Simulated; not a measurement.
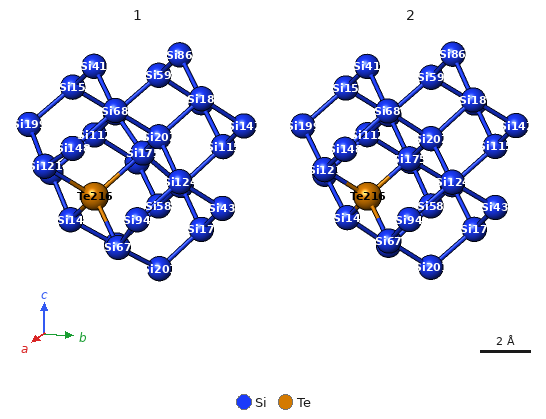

Two geometries of a defect cell of composition Si215Te, drawn at one scale. One is the start of a relaxation, the other its converged end. The picture is a ball-and-stick view of the atoms within 5.0 Å of the atom that moves most (axes of the cell of the calculation (origin shifted)), seen slightly off an axis.

All numbers below come from an electronic-structure code, DFT, PBEsol, PAW, plane waves. Set-up: plane-wave cutoff 420 eV; k-point mesh 1 × 1 × 1; mesh shifted by (0.25, 0.25, 0.25); no spin polarisation; atoms relaxed in a fixed cell; force threshold 0.03 eV/Å; at most 80 steps.

> Which of the two is the end point?

Structure 1 is the relaxed one. The energy falls by 3.917 eV per cell of the calculation in 5 accepted moves (6 points after the start). Largest force component: 2.8 eV/Å at the start, 0.0053 eV/Å at the end. 1 step only repeated the SCF at the same geometry. A Si atom moves most: 0.35 Å along [−1 1 1]. By element the largest moves are Si 0.35 Å, Te 0.06 Å. The lattice vectors keep their values. Among the contacts that change: Si–Te 2.299 → 2.669 Å, Si–Te 2.300 → 2.641 Å, Si–Te 2.356 → 2.669 Å, Si–Te 2.387 → 2.670 Å. Among the angles between lasting bonds that change: Si–Si–Si 109.9° → 101.1°, Si–Si–Te 108.7° → 100.6°, Si–Si–Si 108.6° → 116.5°.

The run behind this (216 atoms in its input, 3 SCF iterations) took 21 s on one NVIDIA H100 GPU, with 11 threads of AMD EPYC 7R13. Launch command: `dft run in.yaml --threads 11 --pin off --max-ram 161500MiB --runs-dir r --events-out ev --progress --plain --backend cuda --devices 0, --max-vram 75GiB`. The host was shared, and the program was a development build.
